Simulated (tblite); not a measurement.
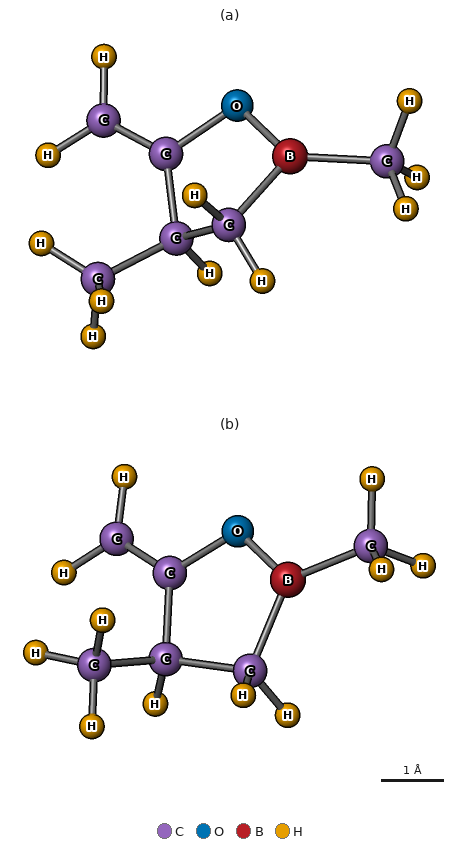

The structure of C$_{6}$H$_{11}$BO before (top) and after (bottom) a relaxation, at one scale.

Style: ball-and-stick. Shown at a tilt.

Level of theory: GFN2-xTB geometry optimisation, gas phase (tblite 0.8.0). 

Q: Summarise the run.

A: The energy falls by 102.3 kJ/mol in 138 geometry steps. The atom that moves furthest after the best rigid fit is an H atom (1.88 Å). By element the largest moves are H 1.88 Å, C 0.94 Å, O 0.27 Å, B 0.27 Å. Among the contacts that change: B–O 1.470 → 1.350 Å, C–O 1.430 → 1.370 Å, C–C 1.471 → 1.517 Å, C–H 1.131 → 1.087 Å. Bond angles that change, for instance: O–B–C 130.3° → 121.7°, B–C–H 106.4° → 114.7°, H–C–H 113.0° → 106.4°. Among other motions, torsion angles change about C–C by about 60°, C–C by about 55°, B–C by about 50°.

The GFN2-xTB geometry optimisation behind this (19 atoms in its input) took 1.5 s of wall time on one thread of Arm Neoverse N1, with a peak memory of 0.18 GiB. The host was shared, so the time is rough.
